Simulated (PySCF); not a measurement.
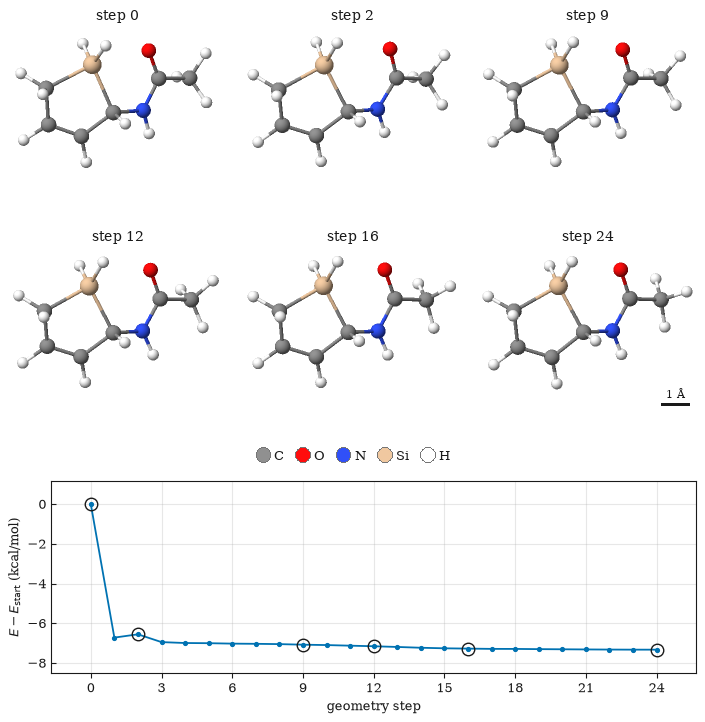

Frames of a relaxation of C6H11NOSi, marked on the history of the run. The picture is a ball-and-stick view, seen at a tilt.

The start comes from GFN2-xTB. Its atoms were then displaced at random by about 0.01 Å.

All numbers below come from PBE0-D3(BJ)/def2-SVP geometry optimisation, gas phase (PySCF). 

### Describe the path.

An H atom moves most after the best rigid fit: 0.81 Å. Largest moves by element: H 0.81 Å, O 0.16 Å, Si 0.15 Å, C 0.12 Å, N 0.03 Å. Some distances before and after: O–Si 2.292 → 2.523 Å, C–Si 2.888 → 3.041 Å, C–N 1.297 → 1.349 Å, H–Si 1.450 → 1.489 Å. Among the angles between lasting bonds that change: C–N–H 125.6° → 119.5°, H–Si–H 120.4° → 114.4°, C–Si–H 101.2° → 105.8°. Among other motions, torsion angles change about C–C by about 45°. The energy falls by 7.33 kcal/mol in 24 geometry steps. From step 0 to 2: the O atom moves most (0.24 Å), energy −6.56 kcal/mol. From step 2 to 9: an H atom moves most (0.12 Å), energy −0.52 kcal/mol. From step 9 to 12: H atoms move most (0.21 Å), energy −0.08 kcal/mol. From step 12 to 16: H atoms move most (0.25 Å), energy −0.12 kcal/mol. From step 16 to 24: an H atom moves most (0.22 Å), energy −0.05 kcal/mol.

| step | E − E(0), kcal/mol |
| --- | --- |
| 0 | 0.00 |
| 1 | -6.72 |
| 2 | -6.56 |
| 3 | -6.95 |
| 4 | -6.99 |
| 5 | -7.00 |
| 6 | -7.03 |
| 7 | -7.04 |
| 8 | -7.05 |
| 9 | -7.08 |
| 10 | -7.10 |
| 11 | -7.13 |
| 12 | -7.16 |
| 13 | -7.19 |
| 14 | -7.23 |
| 15 | -7.26 |
| 16 | -7.28 |
| 17 | -7.29 |
| 18 | -7.29 |
| 19 | -7.30 |
| 20 | -7.31 |
| 21 | -7.32 |
| 22 | -7.32 |
| 23 | -7.33 |
| 24 | -7.33 |

Timing: the PBE0-D3(BJ)/def2-SVP geometry optimisation behind this (20 atoms in its input) took 5.5 min of wall time on one thread of Intel Xeon 6975P-C, with a peak memory of 0.95 GiB. The host was shared with other jobs, which can slow a run.
